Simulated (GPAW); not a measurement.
# Bands of InSe along high-symmetry lines

A single layer of InSe with a hexagonal cell, 5.4 Å from its lowest to its highest nuclei, a = 4.068 Å in the plane. The plot shows bands computed with PBE in GPAW (a plane-wave cutoff of 450 eV). Dots are the computed points. Zero is the top of the valence band.

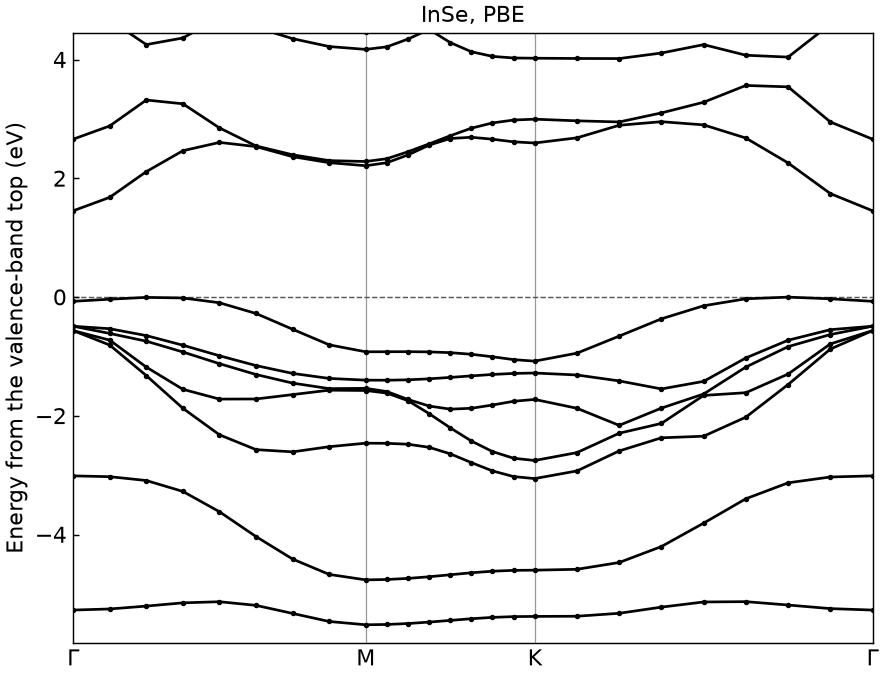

Along this path the valence-band top lies between Γ and K (about 25 % of the way from Γ) and the conduction-band bottom at Γ. That makes an indirect gap of 1.45 eV. Vertical transitions start at 1.53 eV, at Γ. Another maximum, between Γ and M (about 25 % of the way from Γ), lies only 4 meV lower. The top valence bands (6 of them) reach down to −4.8 eV. A gap of 0.4 eV parts them from the next set. PBE as a rule gives too small a gap, so the measured one is probably larger. Spin–orbit coupling is left out.

Measured cost of this study's runs, whether or not they are used above (GPAW, PBE, InSe, 4 atoms, cutoff 450 eV), all on 16 MPI ranks of Arm Neoverse V2, shared host:

| run | k-mesh | wall time |
| --- | --- | --- |
| SCF | 9×9×1 | 4.8 s |
| bands | – | 6.1 s |

Each time is that of one step. Some steps read the files of earlier runs, which need not all be listed here.
